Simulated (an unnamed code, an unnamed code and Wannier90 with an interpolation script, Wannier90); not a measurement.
# G0W0 band structure of SnO2 (Cassiterite), part 2 of 3

Wanted: quasiparticle gap and band widths of SnO2 (Cassiterite) over the whole zone.

unnamed code; LDA, Wannier functions and G0W0, plane waves, PAW. Known limits of the many-body steps: not at the basis limit; no spin-orbit coupling.

So far. Step 2 (LDA bands): The gap is direct, at Γ.

## (4) Wannier functions by Wannier90 (O:2p Sn:5s Sn:5p) on 8×8×12

Localised functions give a small Hamiltonian that interpolates between mesh points at no cost.

This step: maximally localised Wannier functions from the overlaps of LDA states (plane waves, PAW).

File w.win:

```
num_iter = 1200
conv_tol = 1.0e-8
conv_window = 5
dis_num_iter = 4000
dis_conv_tol = 1.0e-8
dis_mix_ratio = 0.7
write_hr = true
use_ws_distance = false
num_print_cycles = 50
! dft wannier90 interface
! projections by site (counted from 0) and shell: 2 2P, 3 2P, 4 2P, 5 2P, 0 5S, 1 5S, 0 5P, 1 5P
! states of the run's bands (counted from 1): 1-40
num_bands = 40
num_wann  = 20
dis_win_min = 0.73
dis_win_max = 24.63
dis_froz_min = 0.73
dis_froz_max = 14.29
guiding_centres = true

begin unit_cell_cart
Ang
                    4.738                      0.0                      0.0
                      0.0                    4.738                      0.0
                      0.0                      0.0                   3.1865
end unit_cell_cart

begin atoms_frac
Sn                       0.0                      0.0                      0.0
Sn                       0.5                      0.5                      0.5
O                     0.3071                   0.3071                      0.0
O                     0.1929                   0.8071                      0.5
O                     0.6929                   0.6929                      0.0
O                     0.8071                   0.1929                      0.5
end atoms_frac

mp_grid = 8 8 12

[... the mesh's points ...]
```

Run with:

```console
OMP_NUM_THREADS=1 mpirun -n 8 wannier90.x w > wannier90.x.log
```

Output:

```text
TEM
                                    ------

                              Lattice Vectors (Ang)
                    a_1     4.738000   0.000000   0.000000
                    a_2     0.000000   4.738000   0.000000
                    a_3     0.000000   0.000000   3.186500

                   Unit Cell Volume:      71.53260  (Ang^3)

                        Reciprocal-Space Vectors (Ang^-1)
                    b_1     1.326126   0.000000   0.000000
                    b_2     0.000000   1.326126   0.000000
                    b_3     0.000000   0.000000   1.971814

 *----------------------------------------------------------------------------*
 |   Site       Fractional Coordinate          Cartesian Coordinate (Ang)     |
 +----------------------------------------------------------------------------+
 | sn   1   0.00000   0.00000   0.00000   |    0.00000   0.00000   0.00000    |
 | sn   2   0.50000   0.50000   0.50000   |    2.36900   2.36900   1.59325    |
 | o    1   0.30710   0.30710   0.00000   |    1.45504   1.45504   0.00000    |
 | o    2   0.19290   0.80710   0.50000   |    0.91396   3.82404   1.59325    |
 | o    3   0.69290   0.69290   0.00000   |    3.28296   3.28296   0.00000    |
 | o    4   0.80710   0.19290   0.50000   |    3.82404   0.91396   1.59325    |
 *----------------------------------------------------------------------------*
                                ------------
                                K-POINT GRID
                                ------------

             Grid size =  8 x  8 x 12      Total points =  768

 *---------------------------------- MAIN ------------------------------------*
 |  Number of Wannier Functions               :                20             |
 |  Number of Objective Wannier Functions     :                20             |
 |  Number of input Bloch states              :                40             |
 |  Output verbosity (1=low, 5=high)          :                 1             |
 |  Timing Level (1=low, 5=high)              :                 1             |
 |  Optimisation (0=memory, 3=speed)          :                 3             |
 |  Length Unit                               :               Ang             |
 |  Post-processing setup (write *.nnkp)      :                 F             |
 |  Using Gamma-only branch of algorithms     :                 F             |
 *----------------------------------------------------------------------------*
 *------------------------------- WANNIERISE ---------------------------------*
 |  Total number of iterations                :              1200             |
 |  Number of CG steps before reset           :                 5             |
 |  Trial step length for line search         :             2.000             |
 |  Convergence tolerence                     :         0.100E-07             |
 |  Convergence window                        :                 5             |
 |  Iterations between writing output         :                50             |
 |  Iterations between backing up to disk     :               100             |
 |  Write r^2_nm to file                      :                 F             |
 |  Write xyz WF centres to file              :                 F             |
 |  Write on-site energies <0n|H|0n> to file  :                 F             |
 |  Use guiding centre to control phases      :                 T             |
 |  Use phases for initial projections        :                 F             |
 |  Iterations before starting guiding centres:                 0             |
 |  Iterations between using guiding centres  :                 1             |
 *----------------------------------------------------------------------------*
 *------------------------------- DISENTANGLE --------------------------------*
 |  Using band disentanglement                :                 T             |
 |  Total number of iterations                :              4000             |
 |  Mixing ratio                              :             0.700             |
 |  Convergence tolerence                     :         1.000E-08             |
 |  Convergence window                        :                 3             |
 *----------------------------------------------------------------------------*
 *-------------------------------- PLOTTING ----------------------------------*
 |  Plotting Hamiltonian in WF basis          :                 T             |
 *----------------------------------------------------------------------------*

 *---------------------------------- K-MESH ----------------------------------*
 +----------------------------------------------------------------------------+
 |                    Distance to Nearest-Neighbour Shells                    |
 |                    ------------------------------------                    |
 |          Shell             Distance (Ang^-1)          Multiplicity         |
 |          -----             -----------------          ------------         |
 |             1                   0.164318                      2            |
 |             2                   0.165766                      4            |
 |             3                   0.233407                      8            |
 |             4                   0.234428                      4            |
[...]
|                              ---------------                               |
 |                   Outer:    0.73000  to   24.63000  (eV)                   |
 |                   Inner:    0.73000  to   14.29000  (eV)                   |
 +----------------------------------------------------------------------------+
   Number of target bands to extract:   20

                   Unitarised projection of Wannier functions
                   ------------------------------------------
   A_mn = <psi_m|g_n> --> S = A.A^+ --> U = S^-1/2.A
   In dis_project... done
   Using an inner window (linner = T)
   In dis_proj_froz... done

                   Extraction of optimally-connected subspace
                   ------------------------------------------
 +---------------------------------------------------------------------+<-- DIS
 |  Iter     Omega_I(i-1)      Omega_I(i)      Delta (frac.)           |<-- DIS
 +---------------------------------------------------------------------+<-- DIS
       1      24.68658983      24.20503298       1.989E-02              <-- DIS
       2      24.26950073      23.97413955       1.232E-02              <-- DIS
       3      24.02367821      23.80390750       9.233E-03              <-- DIS
      50      22.60230791      22.60049669       8.014E-05              <-- DIS
     100      22.58119133      22.58113130       2.658E-06              <-- DIS
     150      22.58049540      22.58048798       3.285E-07              <-- DIS
     200      22.58045185      22.58045026       7.025E-08              <-- DIS
     250      22.58044793      22.58044754       1.748E-08              <-- DIS

             <<<      Delta < 1.000E-08  over  3 iterations     >>>
             <<< Disentanglement convergence criteria satisfied >>>

        Final Omega_I    22.58044738 (Ang^2)

 +----------------------------------------------------------------------------+

 Writing checkpoint file w.chk... done

 *------------------------------- WANNIERISE ---------------------------------*
 +--------------------------------------------------------------------+<-- CONV
 | Iter  Delta Spread     RMS Gradient      Spread (Ang^2)      Time  |<-- CONV
 +--------------------------------------------------------------------+<-- CONV

 ------------------------------------------------------------------------------
 Initial State
  WF centre and spread    1  (  1.459374,  1.459374, -0.000000 )     0.72338959
  WF centre and spread    2  (  1.445847,  1.461894, -0.000000 )     0.79926540
  WF centre and spread    3  (  1.461894,  1.445847,  0.000000 )     0.79926540
  WF centre and spread    4  (  0.909626,  3.828374,  1.593250 )     0.72338959
  WF centre and spread    5  (  0.923153,  3.830894,  1.593250 )     0.79926540
  WF centre and spread    6  (  0.907106,  3.814847,  1.593250 )     0.79926540
  WF centre and spread    7  (  3.278626,  3.278626,  0.000000 )     0.72338959
  WF centre and spread    8  (  3.292153,  3.276106,  0.000000 )     0.79926540
  WF centre and spread    9  (  3.276106,  3.292153,  0.000000 )     0.79926540
  WF centre and spread   10  (  3.828374,  0.909626,  1.593250 )     0.72338959
[...]
Sum of centres and spreads ( 37.904000, 37.904000, 15.932500 )    29.08944813

      0     0.291E+02     0.0000000000       29.0894481338       7.17  <-- CONV
        O_D=      0.0011494 O_OD=      6.5078514 O_TOT=     29.0894481 <-- SPRD
 ------------------------------------------------------------------------------
 Cycle:      1
[...]
Sum of centres and spreads ( 37.904000, 37.904000, 15.932500 )    28.69448407

      1    -0.395E+00     0.2379905453       28.6944840657       7.23  <-- CONV
        O_D=      0.0016623 O_OD=      6.1123744 O_TOT=     28.6944841 <-- SPRD
 Delta: O_D=  0.5128845E-03 O_OD= -0.3954770E+00 O_TOT= -0.3949641E+00 <-- DLTA
 ------------------------------------------------------------------------------
 Cycle:     50
[...]
Sum of centres and spreads ( 37.904000, 37.904000, 15.932500 )    28.33940573

     50    -0.119E-05     0.0008235612       28.3394057286       9.46  <-- CONV
        O_D=      0.0008493 O_OD=      5.7581090 O_TOT=     28.3394057 <-- SPRD
 Delta: O_D=  0.6964541E-08 O_OD= -0.1201926E-05 O_TOT= -0.1194961E-05 <-- DLTA
 ------------------------------------------------------------------------------

             <<<     Delta < 1.000E-08  over  5 iterations     >>>
             <<< Wannierisation convergence criteria satisfied >>>

 Final State
[...]
WF centre and spread   16  (  0.000000, -0.000000,  0.000000 )     2.57233969
  WF centre and spread   17  ( -0.000000,  0.000000,  0.000000 )     2.57233969
  WF centre and spread   18  (  2.369000,  2.369000,  1.593250 )     2.84470094
  WF centre and spread   19  (  2.369000,  2.369000,  1.593250 )     2.57233969
  WF centre and spread   20  (  2.369000,  2.369000,  1.593250 )     2.57233969
  Sum of centres and spreads ( 37.904000, 37.904000, 15.932500 )    28.33939976

         Spreads (Ang^2)       Omega I      =    22.580447381
        ================       Omega D      =     0.000849053
                               Omega OD     =     5.758103324
    Final Spread (Ang^2)       Omega Total  =    28.339399758
 ------------------------------------------------------------------------------

 Writing checkpoint file w.chk... done

 *---------------------------------------------------------------------------*
 |                               PLOTTING                                    |
 *---------------------------------------------------------------------------*

 All done: wannier90 exiting
```

This step gave:

```yaml
gauge_invariant_spread: 22.58 Å²
diagonal_spread: 8.49e-4 Å²
off_diagonal_spread: 5.758 Å²
total_spread: 28.34 Å²
disentanglement_steps: 273
r_m_s_interpolation_error: 4.96e-4 eV
r_m_s_error_near_the_gap: 7.10e-4 eV
```

Near the gap the model misses directly solved bands by 0.7 meV r.m.s. and by 8 meV at most in the window tested. This tests the starting bands, not the corrections carried with them.

Wannier functions, by row:

```
function  x (Å)  y (Å)  z (Å)  spread (Å²)  nearest atom  distance (Å)
       1  1.459  1.459      0          0.7            O3         0.006
       2  1.446  1.462      0        0.761            O3         0.012
       3  1.462  1.446      0        0.761            O3         0.012
       4   0.91  3.828  1.593          0.7            O4         0.006
       5  0.923  3.831  1.593        0.761            O4         0.012
       6  0.907  3.815  1.593        0.761            O4         0.012
       7  3.279  3.279      0          0.7            O5         0.006
       8  3.292  3.276      0        0.761            O5         0.012
       9  3.276  3.292      0        0.761            O5         0.012
      10  3.828   0.91  1.593          0.7            O6         0.006
      11  3.815  0.907  1.593        0.761            O6         0.012
      12  3.831  0.923  1.593        0.761            O6         0.012
      13      0      0      0        1.737           Sn1             0
      14  2.369  2.369  1.593        1.737           Sn2             0
      15      0      0      0        2.845           Sn1             0
      16      0      0      0        2.572           Sn1             0
      17      0      0      0        2.572           Sn1             0
      18  2.369  2.369  1.593        2.845           Sn2             0
      19  2.369  2.369  1.593        2.572           Sn2             0
      20  2.369  2.369  1.593        2.572           Sn2             0
```

Frozen up to 5.13 eV; above it the model need not follow the bands. The electronic bands at the labelled points (eV, zero at the valence-band top):

```
    point  band 23  band 24  band 25  band 26  band 27  band 28  band 29  band 30
        Γ    -1.26    -0.80    -0.80     0.00     1.13     6.11     6.11     6.42
        X    -1.22    -1.22    -0.65    -0.65     4.28     4.28     6.94     6.94
        M    -1.34    -1.34    -0.91    -0.91     4.65     4.65     7.33     7.33
        Γ    -1.26    -0.80    -0.80     0.00     1.13     6.11     6.11     6.42
        Z    -1.70    -1.70    -1.28    -1.28     6.17     6.17    10.32    10.32
        R    -1.13    -1.13    -0.72    -0.72     6.49     6.49     7.85     7.85
        A    -1.00    -1.00    -0.85    -0.85     4.71     4.71     8.60     8.60
        Z    -1.70    -1.70    -1.28    -1.28     6.17     6.17    10.32    10.32
jump to X    -1.22    -1.22    -0.65    -0.65     4.28     4.28     6.94     6.94
        R    -1.13    -1.13    -0.72    -0.72     6.49     6.49     7.85     7.85
jump to M    -1.34    -1.34    -0.91    -0.91     4.65     4.65     7.33     7.33
        A    -1.00    -1.00    -0.85    -0.85     4.71     4.71     8.60     8.60
```

The same for Kohn-Sham, solved directly:

```
point  band 23  band 24  band 25  band 26  band 27  band 28  band 29  band 30
    Γ    -1.26    -0.80    -0.80     0.00     1.13     5.91     6.11     6.11
    X    -1.22    -1.22    -0.65    -0.65     4.28     4.28     6.83     6.83
    M    -1.34    -1.34    -0.91    -0.91     4.65     4.65     7.30     7.30
    Γ    -1.26    -0.80    -0.80     0.00     1.13     5.91     6.11     6.11
    Z    -1.70    -1.70    -1.28    -1.28     6.02     6.02     9.52     9.52
    R    -1.13    -1.13    -0.72    -0.72     6.29     6.29     7.85     7.85
    A    -1.00    -1.00    -0.85    -0.85     4.71     4.71     8.60     8.60
    Z    -1.70    -1.70    -1.28    -1.28     6.02     6.02     9.52     9.52
    X    -1.22    -1.22    -0.65    -0.65     4.28     4.28     6.83     6.83
    R    -1.13    -1.13    -0.72    -0.72     6.29     6.29     7.85     7.85
    M    -1.34    -1.34    -0.91    -0.91     4.65     4.65     7.30     7.30
    A    -1.00    -1.00    -0.85    -0.85     4.71     4.71     8.60     8.60
```

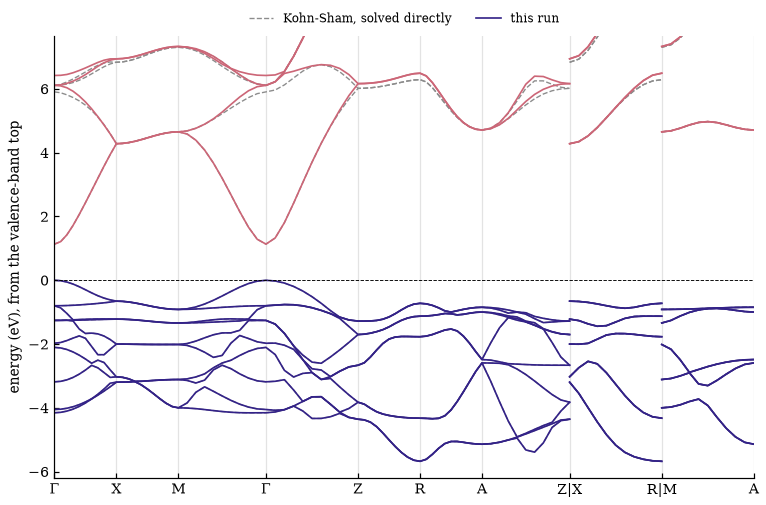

Electronic bands along the path; lines of filled and empty bands in two colours; dashed: Kohn-Sham, solved directly.

[end of part 2 of 3]

[Paths, hosts, dates, memory and timing lines, banners, echoed tables and standing remarks are left out of the program output.]

[Logs are printed without paths, hosts, clocks, repeated set-up lines and the standing remarks that a program may print on its own settings, such as how far it seeks lower states.]

[Runs of the session that timed out or met a known fault of the program may be left out.]

[Hosts, paths, dates, database ids (printed as entryN), source tags and the programs' standing remarks are cut or masked in the printed files.]
